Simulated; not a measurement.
Run report: Si₂H₅Cl, molecular dynamics (part 1 of 3)

System: Si₂H₅Cl.
Method: RKS B3LYP-D4/6-31G*.

It belongs to a series of runs on one base structure; here: dynamics from the start. Figures and captions count atoms from 1; the log counts them from 0 in places.

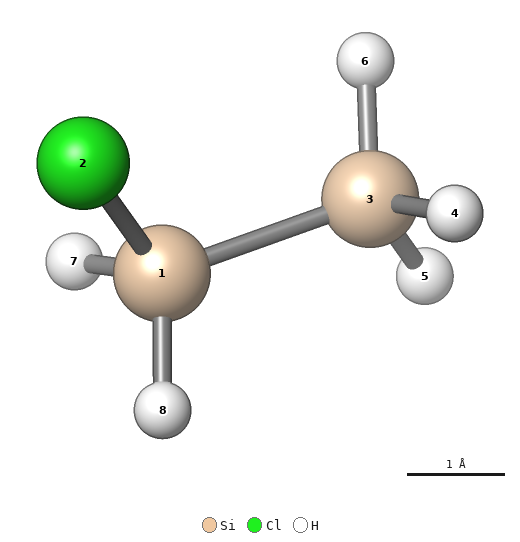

The input geometry (ball-and-stick view, seen at a tilt; atoms are numbered from 1 in the order of the input). Bond lengths as drawn: Cl–Si 2.09 Å, H–Si 1.49 Å and Si–Si 2.34 Å.

### Input
```yaml
crystal:
  periodic: [false, false, false]
  atoms:
    - { symbol: Si, position_ang: [-0.049398, 0.030233, 0.017486] }
    - { symbol: Cl, position_ang: [-0.076659, -0.397308, 2.065462] }
    - { symbol: Si, position_ang: [2.163951, 0.002469, -0.754875] }
    - { symbol: H, position_ang: [2.754973, -1.346933, -0.55692] }
    - { symbol: H, position_ang: [2.180159, 0.33388, -2.206879] }
    - { symbol: H, position_ang: [2.972244, 1.008211, -0.017065] }
    - { symbol: H, position_ang: [-0.682784, 1.361258, -0.169467] }
    - { symbol: H, position_ang: [-0.885286, -0.991811, -0.664043] }
basis:
  gaussian: { orbitals: "6-31G*" }
hamiltonian:
  xc: b3lyp
  dispersion: d4
md:
  timestep: 0.5
  n_steps: 300
  ensemble: nvt_nose_hoover
  temperature: 1000.0
  initial_velocities: maxwell_boltzmann
  seed: 82805
  nose_hoover: { tau: 50.0, chain_length: 3 }
```

Hardware: 1 thread of Arm Neoverse V2, 24 GiB of memory available, shared host.

Launched with:
```bash
dft run input.yaml --threads 1 --pin off --max-ram 2048MiB --backend cpu --events-out ev --progress --plain --runs-dir out
```

### Output
```
Engine: dft, aarch64-unknown-linux-gnu
Functional definition: B3LYP
  parameter a0 = 0.2
  parameter ax = 0.72
  parameter ac = 0.81
  exchange = (1 - a0 - ax)*slater_x + ax*b88_x + a0*exact_x
  correlation = (1 - ac)*vwn_rpa_c + ac*lyp_c
702 factors; integrals over basis functions are off by at most 7.3e-4 eV
mean field evaluation 1: about -28360.0286 eV, gradient 1.2e1 eV
mean field evaluation 2: about -28360.3098 eV, gradient 8.5e0 eV
mean field evaluation 4: about -28360.5017 eV, gradient 4.4e-1 eV
mean field evaluation 8: about -28360.5126 eV, gradient 1.4e-2 eV
mean field -28360.51255419 eV, -1042.2296129205 hartree, gradient 1.3e-5 eV, S^2 0.000000; 0 other end points of the search recorded, 0 dependent functions left out
the calculation of the forces begins
reference -28360.51280660 eV, -1042.2296221965 hartree; 25, 25 occupied and 42, 42 virtual orbitals, 702 factors
md step     0: t =     0.00 fs  T =  1000.0 K  F+E_penalty+E_count = -28360.79953077 eV  E_kin = 0.775560 eV  conserved = -28360.02397078 eV  (23 SCF iters)
these checks for a lower state are left out or cut short: starts, cluster_reference, orbital_swaps, neighbouring_geometries, increment
702 factors; integrals over basis functions are off by at most 7.3e-4 eV
mean field evaluation 16: about -28360.4941 eV, gradient 6.5e-1 eV
mean field -28360.50618809 eV, -1042.2293789708 hartree, gradient 1.8e-5 eV, S^2 0.000000; 0 other end points of the search recorded, 0 dependent functions left out
the calculation of the forces begins
reference -28360.50644072 eV, -1042.2293882547 hartree; 25, 25 occupied and 42, 42 virtual orbitals, 702 factors
md step     1: t =     0.50 fs  T =   991.0 K  F+E_penalty+E_count = -28360.79254505 eV  E_kin = 0.768589 eV  conserved = -28360.02395661 eV  (26 SCF iters, 3 dispersion substeps)
[... from here on the SCF iterations and repeated set-up lines of each step are left out, up to the last step ...]
md step     2: t =     1.00 fs  T =   964.7 K  F+E_penalty+E_count = -28360.77201193 eV  E_kin = 0.748174 eV  conserved = -28360.02384040 eV  (26 SCF iters, 3 dispersion substeps)
md step     3: t =     1.50 fs  T =   923.5 K  F+E_penalty+E_count = -28360.73988707 eV  E_kin = 0.716260 eV  conserved = -28360.02363621 eV  (26 SCF iters, 3 dispersion substeps)
md step     4: t =     2.00 fs  T =   871.8 K  F+E_penalty+E_count = -28360.69948114 eV  E_kin = 0.676130 eV  conserved = -28360.02337809 eV  (26 SCF iters, 3 dispersion substeps)
md step     5: t =     2.50 fs  T =   814.7 K  F+E_penalty+E_count = -28360.65491069 eV  E_kin = 0.631854 eV  conserved = -28360.02311718 eV  (21 SCF iters, 3 dispersion substeps)
md step     6: t =     3.00 fs  T =   757.5 K  F+E_penalty+E_count = -28360.61030569 eV  E_kin = 0.587512 eV  conserved = -28360.02290705 eV  (21 SCF iters, 3 dispersion substeps)
md step     7: t =     3.50 fs  T =   704.5 K  F+E_penalty+E_count = -28360.56898159 eV  E_kin = 0.546385 eV  conserved = -28360.02278800 eV  (21 SCF iters, 3 dispersion substeps)
md step     8: t =     4.00 fs  T =   658.0 K  F+E_penalty+E_count = -28360.53282673 eV  E_kin = 0.510349 eV  conserved = -28360.02277173 eV  (21 SCF iters, 3 dispersion substeps)
md step     9: t =     4.50 fs  T =   618.5 K  F+E_penalty+E_count = -28360.50211121 eV  E_kin = 0.479695 eV  conserved = -28360.02284052 eV  (21 SCF iters, 3 dispersion substeps)
md step    10: t =     5.00 fs  T =   584.6 K  F+E_penalty+E_count = -28360.47574978 eV  E_kin = 0.453376 eV  conserved = -28360.02295712 eV  (21 SCF iters, 3 dispersion substeps)
md step    11: t =     5.50 fs  T =   553.9 K  F+E_penalty+E_count = -28360.45187611 eV  E_kin = 0.429568 eV  conserved = -28360.02307822 eV  (21 SCF iters, 3 dispersion substeps)
md step    12: t =     6.00 fs  T =   523.9 K  F+E_penalty+E_count = -28360.42849933 eV  E_kin = 0.406313 eV  conserved = -28360.02317163 eV  (21 SCF iters, 3 dispersion substeps)
md step    13: t =     6.50 fs  T =   492.6 K  F+E_penalty+E_count = -28360.40402096 eV  E_kin = 0.382025 eV  conserved = -28360.02322108 eV  (21 SCF iters, 3 dispersion substeps)
md step    14: t =     7.00 fs  T =   458.7 K  F+E_penalty+E_count = -28360.37751614 eV  E_kin = 0.355779 eV  conserved = -28360.02322427 eV  (21 SCF iters, 3 dispersion substeps)
md step    15: t =     7.50 fs  T =   422.1 K  F+E_penalty+E_count = -28360.34879320 eV  E_kin = 0.327372 eV  conserved = -28360.02318831 eV  (21 SCF iters, 3 dispersion substeps)
md step    16: t =     8.00 fs  T =   383.3 K  F+E_penalty+E_count = -28360.31830912 eV  E_kin = 0.297247 eV  conserved = -28360.02312233 eV  (21 SCF iters, 3 dispersion substeps)
md step    17: t =     8.50 fs  T =   343.4 K  F+E_penalty+E_count = -28360.28703782 eV  E_kin = 0.266362 eV  conserved = -28360.02303505 eV  (21 SCF iters, 3 dispersion substeps)
md step    18: t =     9.00 fs  T =   304.4 K  F+E_penalty+E_count = -28360.25634488 eV  E_kin = 0.236074 eV  conserved = -28360.02293032 eV  (21 SCF iters, 3 dispersion substeps)
md step    19: t =     9.50 fs  T =   268.2 K  F+E_penalty+E_count = -28360.22789933 eV  E_kin = 0.208042 eV  conserved = -28360.02281333 eV  (21 SCF iters, 3 dispersion substeps)
md step    20: t =    10.00 fs  T =   237.4 K  F+E_penalty+E_count = -28360.20358510 eV  E_kin = 0.184141 eV  conserved = -28360.02269116 eV  (24 SCF iters, 3 dispersion substeps)
md step    21: t =    10.50 fs  T =   214.5 K  F+E_penalty+E_count = -28360.18537786 eV  E_kin = 0.166337 eV  conserved = -28360.02257513 eV  (21 SCF iters, 3 dispersion substeps)
md step    22: t =    11.00 fs  T =   201.8 K  F+E_penalty+E_count = -28360.17514432 eV  E_kin = 0.156486 eV  conserved = -28360.02248350 eV  (21 SCF iters, 3 dispersion substeps)
md step    23: t =    11.50 fs  T =   201.2 K  F+E_penalty+E_count = -28360.17434665 eV  E_kin = 0.156041 eV  conserved = -28360.02243865 eV  (21 SCF iters, 3 dispersion substeps)
md step    24: t =    12.00 fs  T =   213.7 K  F+E_penalty+E_count = -28360.18369120 eV  E_kin = 0.165705 eV  conserved = -28360.02246158 eV  (20 SCF iters, 3 dispersion substeps)
md step    25: t =    12.50 fs  T =   238.7 K  F+E_penalty+E_count = -28360.20280835 eV  E_kin = 0.185122 eV  conserved = -28360.02256446 eV  (20 SCF iters, 3 dispersion substeps)
md step    26: t =    13.00 fs  T =   274.3 K  F+E_penalty+E_count = -28360.23007715 eV  E_kin = 0.212700 eV  conserved = -28360.02274285 eV  (21 SCF iters, 3 dispersion substeps)
md step    27: t =    13.50 fs  T =   316.8 K  F+E_penalty+E_count = -28360.26269553 eV  E_kin = 0.245683 eV  conserved = -28360.02297533 eV  (21 SCF iters, 3 dispersion substeps)
md step    28: t =    14.00 fs  T =   361.7 K  F+E_penalty+E_count = -28360.29702240 eV  E_kin = 0.280482 eV  conserved = -28360.02322592 eV  (21 SCF iters, 3 dispersion substeps)
md step    29: t =    14.50 fs  T =   403.9 K  F+E_penalty+E_count = -28360.32914459 eV  E_kin = 0.313234 eV  conserved = -28360.02345110 eV  (21 SCF iters, 3 dispersion substeps)
md step    30: t =    15.00 fs  T =   439.0 K  F+E_penalty+E_count = -28360.35555370 eV  E_kin = 0.340468 eV  conserved = -28360.02361019 eV  (21 SCF iters, 3 dispersion substeps)
md step    31: t =    15.50 fs  T =   463.8 K  F+E_penalty+E_count = -28360.37378479 eV  E_kin = 0.359731 eV  conserved = -28360.02367287 eV  (26 SCF iters, 3 dispersion substeps)
md step    32: t =    16.00 fs  T =   477.2 K  F+E_penalty+E_count = -28360.38288220 eV  E_kin = 0.370059 eV  conserved = -28360.02362722 eV  (26 SCF iters, 3 dispersion substeps)
md step    33: t =    16.50 fs  T =   479.8 K  F+E_penalty+E_count = -28360.38357800 eV  E_kin = 0.372144 eV  conserved = -28360.02348461 eV  (21 SCF iters, 3 dispersion substeps)
md step    34: t =    17.00 fs  T =   474.7 K  F+E_penalty+E_count = -28360.37811378 eV  E_kin = 0.368172 eV  conserved = -28360.02327837 eV  (21 SCF iters, 3 dispersion substeps)
md step    35: t =    17.50 fs  T =   465.9 K  F+E_penalty+E_count = -28360.36971251 eV  E_kin = 0.361298 eV  conserved = -28360.02305945 eV  (21 SCF iters, 3 dispersion substeps)
md step    36: t =    18.00 fs  T =   457.6 K  F+E_penalty+E_count = -28360.36179409 eV  E_kin = 0.354885 eV  conserved = -28360.02288183 eV  (21 SCF iters, 3 dispersion substeps)
md step    37: t =    18.50 fs  T =   453.5 K  F+E_penalty+E_count = -28360.35714168 eV  E_kin = 0.351681 eV  conserved = -28360.02278609 eV  (21 SCF iters, 3 dispersion substeps)
md step    38: t =    19.00 fs  T =   455.4 K  F+E_penalty+E_count = -28360.35726988 eV  E_kin = 0.353200 eV  conserved = -28360.02278696 eV  (21 SCF iters, 3 dispersion substeps)
md step    39: t =    19.50 fs  T =   463.5 K  F+E_penalty+E_count = -28360.36218825 eV  E_kin = 0.359487 eV  conserved = -28360.02286961 eV  (21 SCF iters, 3 dispersion substeps)
md step    40: t =    20.00 fs  T =   476.2 K  F+E_penalty+E_count = -28360.37060683 eV  E_kin = 0.369302 eV  conserved = -28360.02299996 eV  (22 SCF iters, 3 dispersion substeps)
md step    41: t =    20.50 fs  T =   490.8 K  F+E_penalty+E_count = -28360.38044971 eV  E_kin = 0.380623 eV  conserved = -28360.02313822 eV  (21 SCF iters, 3 dispersion substeps)
md step    42: t =    21.00 fs  T =   504.4 K  F+E_penalty+E_count = -28360.38945948 eV  E_kin = 0.391226 eV  conserved = -28360.02325368 eV  (21 SCF iters, 3 dispersion substeps)
md step    43: t =    21.50 fs  T =   514.7 K  F+E_penalty+E_count = -28360.39568501 eV  E_kin = 0.399170 eV  conserved = -28360.02332943 eV  (24 SCF iters, 3 dispersion substeps)
md step    44: t =    22.00 fs  T =   519.7 K  F+E_penalty+E_count = -28360.39775837 eV  E_kin = 0.403077 eV  conserved = -28360.02336302 eV  (21 SCF iters, 3 dispersion substeps)
md step    45: t =    22.50 fs  T =   518.6 K  F+E_penalty+E_count = -28360.39496506 eV  E_kin = 0.402206 eV  conserved = -28360.02335926 eV  (21 SCF iters, 3 dispersion substeps)
md step    46: t =    23.00 fs  T =   511.1 K  F+E_penalty+E_count = -28360.38719141 eV  E_kin = 0.396414 eV  conserved = -28360.02332535 eV  (21 SCF iters, 3 dispersion substeps)
md step    47: t =    23.50 fs  T =   497.8 K  F+E_penalty+E_count = -28360.37483364 eV  E_kin = 0.386069 eV  conserved = -28360.02326577 eV  (22 SCF iters, 3 dispersion substeps)
md step    48: t =    24.00 fs  T =   479.6 K  F+E_penalty+E_count = -28360.35873298 eV  E_kin = 0.371989 eV  conserved = -28360.02318175 eV  (22 SCF iters, 3 dispersion substeps)
md step    49: t =    24.50 fs  T =   458.3 K  F+E_penalty+E_count = -28360.34015069 eV  E_kin = 0.355418 eV  conserved = -28360.02307341 eV  (22 SCF iters, 3 dispersion substeps)
md step    50: t =    25.00 fs  T =   435.8 K  F+E_penalty+E_count = -28360.32075459 eV  E_kin = 0.338009 eV  conserved = -28360.02294370 eV  (22 SCF iters, 3 dispersion substeps)
md step    51: t =    25.50 fs  T =   414.9 K  F+E_penalty+E_count = -28360.30255925 eV  E_kin = 0.321765 eV  conserved = -28360.02280324 eV  (21 SCF iters, 3 dispersion substeps)
md step    52: t =    26.00 fs  T =   398.2 K  F+E_penalty+E_count = -28360.28775454 eV  E_kin = 0.308866 eV  conserved = -28360.02267095 eV  (22 SCF iters, 3 dispersion substeps)
md step    53: t =    26.50 fs  T =   388.6 K  F+E_penalty+E_count = -28360.27839640 eV  E_kin = 0.301364 eV  conserved = -28360.02257400 eV  (21 SCF iters, 3 dispersion substeps)
md step    54: t =    27.00 fs  T =   387.8 K  F+E_penalty+E_count = -28360.27598409 eV  E_kin = 0.300763 eV  conserved = -28360.02254062 eV  (21 SCF iters, 3 dispersion substeps)
md step    55: t =    27.50 fs  T =   396.6 K  F+E_penalty+E_count = -28360.28102934 eV  E_kin = 0.307599 eV  conserved = -28360.02258918 eV  (21 SCF iters, 3 dispersion substeps)
md step    56: t =    28.00 fs  T =   414.1 K  F+E_penalty+E_count = -28360.29277209 eV  E_kin = 0.321156 eV  conserved = -28360.02271977 eV  (22 SCF iters, 3 dispersion substeps)
md step    57: t =    28.50 fs  T =   437.7 K  F+E_penalty+E_count = -28360.30918125 eV  E_kin = 0.339464 eV  conserved = -28360.02290997 eV  (21 SCF iters, 3 dispersion substeps)
md step    58: t =    29.00 fs  T =   463.7 K  F+E_penalty+E_count = -28360.32730427 eV  E_kin = 0.359637 eV  conserved = -28360.02311767 eV  (21 SCF iters, 3 dispersion substeps)
md step    59: t =    29.50 fs  T =   488.0 K  F+E_penalty+E_count = -28360.34391452 eV  E_kin = 0.378503 eV  conserved = -28360.02329105 eV  (21 SCF iters, 3 dispersion substeps)
md step    60: t =    30.00 fs  T =   507.2 K  F+E_penalty+E_count = -28360.35630288 eV  E_kin = 0.393387 eV  conserved = -28360.02338347 eV  (22 SCF iters, 3 dispersion substeps)
md step    61: t =    30.50 fs  T =   519.4 K  F+E_penalty+E_count = -28360.36299965 eV  E_kin = 0.402817 eV  conserved = -28360.02336718 eV  (21 SCF iters, 3 dispersion substeps)
md step    62: t =    31.00 fs  T =   524.7 K  F+E_penalty+E_count = -28360.36421408 eV  E_kin = 0.406967 eV  conserved = -28360.02324073 eV  (22 SCF iters, 3 dispersion substeps)
md step    63: t =    31.50 fs  T =   525.6 K  F+E_penalty+E_count = -28360.36184256 eV  E_kin = 0.407672 eV  conserved = -28360.02303670 eV  (21 SCF iters, 3 dispersion substeps)
md step    64: t =    32.00 fs  T =   526.0 K  F+E_penalty+E_count = -28360.35897651 eV  E_kin = 0.407951 eV  conserved = -28360.02281335 eV  (21 SCF iters, 3 dispersion substeps)
md step    65: t =    32.50 fs  T =   530.1 K  F+E_penalty+E_count = -28360.35901549 eV  E_kin = 0.411146 eV  conserved = -28360.02263786 eV  (21 SCF iters, 3 dispersion substeps)
md step    66: t =    33.00 fs  T =   541.4 K  F+E_penalty+E_count = -28360.36464424 eV  E_kin = 0.419920 eV  conserved = -28360.02256273 eV  (24 SCF iters, 3 dispersion substeps)
md step    67: t =    33.50 fs  T =   561.5 K  F+E_penalty+E_count = -28360.37702811 eV  E_kin = 0.435466 eV  conserved = -28360.02260636 eV  (21 SCF iters, 3 dispersion substeps)
md step    68: t =    34.00 fs  T =   589.5 K  F+E_penalty+E_count = -28360.39551782 eV  E_kin = 0.457206 eV  conserved = -28360.02274750 eV  (21 SCF iters, 3 dispersion substeps)
md step    69: t =    34.50 fs  T =   622.9 K  F+E_penalty+E_count = -28360.41794342 eV  E_kin = 0.483059 eV  conserved = -28360.02293815 eV  (21 SCF iters, 3 dispersion substeps)
md step    70: t =    35.00 fs  T =   657.7 K  F+E_penalty+E_count = -28360.44132180 eV  E_kin = 0.510115 eV  conserved = -28360.02312490 eV  (21 SCF iters, 3 dispersion substeps)
md step    71: t =    35.50 fs  T =   690.4 K  F+E_penalty+E_count = -28360.46266274 eV  E_kin = 0.535425 eV  conserved = -28360.02326740 eV  (21 SCF iters, 3 dispersion substeps)
md step    72: t =    36.00 fs  T =   717.7 K  F+E_penalty+E_count = -28360.47959152 eV  E_kin = 0.556607 eV  conserved = -28360.02334833 eV  (25 SCF iters, 3 dispersion substeps)
md step    73: t =    36.50 fs  T =   737.7 K  F+E_penalty+E_count = -28360.49064765 eV  E_kin = 0.572159 eV  conserved = -28360.02336980 eV  (25 SCF iters, 3 dispersion substeps)
md step    74: t =    37.00 fs  T =   749.7 K  F+E_penalty+E_count = -28360.49528644 eV  E_kin = 0.581475 eV  conserved = -28360.02334481 eV  (26 SCF iters, 3 dispersion substeps)
md step    75: t =    37.50 fs  T =   753.9 K  F+E_penalty+E_count = -28360.49370047 eV  E_kin = 0.584680 eV  conserved = -28360.02328983 eV  (25 SCF iters, 3 dispersion substeps)
md step    76: t =    38.00 fs  T =   751.0 K  F+E_penalty+E_count = -28360.48658630 eV  E_kin = 0.582410 eV  conserved = -28360.02321744 eV  (26 SCF iters, 3 dispersion substeps)
md step    77: t =    38.50 fs  T =   742.2 K  F+E_penalty+E_count = -28360.47495159 eV  E_kin = 0.575623 eV  conserved = -28360.02313497 eV  (25 SCF iters, 3 dispersion substeps)
md step    78: t =    39.00 fs  T =   729.1 K  F+E_penalty+E_count = -28360.45999475 eV  E_kin = 0.565482 eV  conserved = -28360.02304577 eV  (21 SCF iters, 3 dispersion substeps)
md step    79: t =    39.50 fs  T =   713.4 K  F+E_penalty+E_count = -28360.44304526 eV  E_kin = 0.553292 eV  conserved = -28360.02295169 eV  (22 SCF iters, 3 dispersion substeps)
md step    80: t =    40.00 fs  T =   696.9 K  F+E_penalty+E_count = -28360.42552354 eV  E_kin = 0.540457 eV  conserved = -28360.02285607 eV  (21 SCF iters, 3 dispersion substeps)
md step    81: t =    40.50 fs  T =   681.3 K  F+E_penalty+E_count = -28360.40887133 eV  E_kin = 0.528411 eV  conserved = -28360.02276806 eV  (21 SCF iters, 3 dispersion substeps)
md step    82: t =    41.00 fs  T =   668.5 K  F+E_penalty+E_count = -28360.39440976 eV  E_kin = 0.518471 eV  conserved = -28360.02270176 eV  (21 SCF iters, 3 dispersion substeps)
md step    83: t =    41.50 fs  T =   659.7 K  F+E_penalty+E_count = -28360.38312368 eV  E_kin = 0.511628 eV  conserved = -28360.02267304 eV  (21 SCF iters, 3 dispersion substeps)
md step    84: t =    42.00 fs  T =   655.4 K  F+E_penalty+E_count = -28360.37541212 eV  E_kin = 0.508295 eV  conserved = -28360.02269533 eV  (21 SCF iters, 3 dispersion substeps)
md step    85: t =    42.50 fs  T =   655.1 K  F+E_penalty+E_count = -28360.37088126 eV  E_kin = 0.508099 eV  conserved = -28360.02277515 eV  (21 SCF iters, 3 dispersion substeps)
md step    86: t =    43.00 fs  T =   657.3 K  F+E_penalty+E_count = -28360.36826503 eV  E_kin = 0.509803 eV  conserved = -28360.02290362 eV  (21 SCF iters, 3 dispersion substeps)
md step    87: t =    43.50 fs  T =   659.4 K  F+E_penalty+E_count = -28360.36555704 eV  E_kin = 0.511432 eV  conserved = -28360.02305824 eV  (26 SCF iters, 3 dispersion substeps)
md step    88: t =    44.00 fs  T =   658.4 K  F+E_penalty+E_count = -28360.36036424 eV  E_kin = 0.510612 eV  conserved = -28360.02320464 eV  (24 SCF iters, 3 dispersion substeps)
md step    89: t =    44.50 fs  T =   651.3 K  F+E_penalty+E_count = -28360.35044582 eV  E_kin = 0.505111 eV  conserved = -28360.02330310 eV  (26 SCF iters, 3 dispersion substeps)
md step    90: t =    45.00 fs  T =   636.3 K  F+E_penalty+E_count = -28360.33433474 eV  E_kin = 0.493450 eV  conserved = -28360.02331629 eV  (26 SCF iters, 3 dispersion substeps)
md step    91: t =    45.50 fs  T =   613.1 K  F+E_penalty+E_count = -28360.31190401 eV  E_kin = 0.475466 eV  conserved = -28360.02322281 eV  (26 SCF iters, 3 dispersion substeps)
md step    92: t =    46.00 fs  T =   583.6 K  F+E_penalty+E_count = -28360.28469678 eV  E_kin = 0.452649 eV  conserved = -28360.02302505 eV  (26 SCF iters, 3 dispersion substeps)
md step    93: t =    46.50 fs  T =   552.0 K  F+E_penalty+E_count = -28360.25586629 eV  E_kin = 0.428087 eV  conserved = -28360.02275742 eV  (21 SCF iters, 3 dispersion substeps)
md step    94: t =    47.00 fs  T =   523.4 K  F+E_penalty+E_count = -28360.22962676 eV  E_kin = 0.405933 eV  conserved = -28360.02248452 eV  (21 SCF iters, 3 dispersion substeps)
md step    95: t =    47.50 fs  T =   503.4 K  F+E_penalty+E_count = -28360.21026921 eV  E_kin = 0.390443 eV  conserved = -28360.02227944 eV  (21 SCF iters, 3 dispersion substeps)
md step    96: t =    48.00 fs  T =   496.2 K  F+E_penalty+E_count = -28360.20102174 eV  E_kin = 0.384861 eV  conserved = -28360.02220211 eV  (21 SCF iters, 3 dispersion substeps)
md step    97: t =    48.50 fs  T =   503.5 K  F+E_penalty+E_count = -28360.20313775 eV  E_kin = 0.390518 eV  conserved = -28360.02227085 eV  (21 SCF iters, 3 dispersion substeps)
```

The B3LYP-D4/6-31G* dynamics run behind this (8 atoms in its input) needed 12 min on one thread of Arm Neoverse V2. The machine was shared, and the program was a development build.
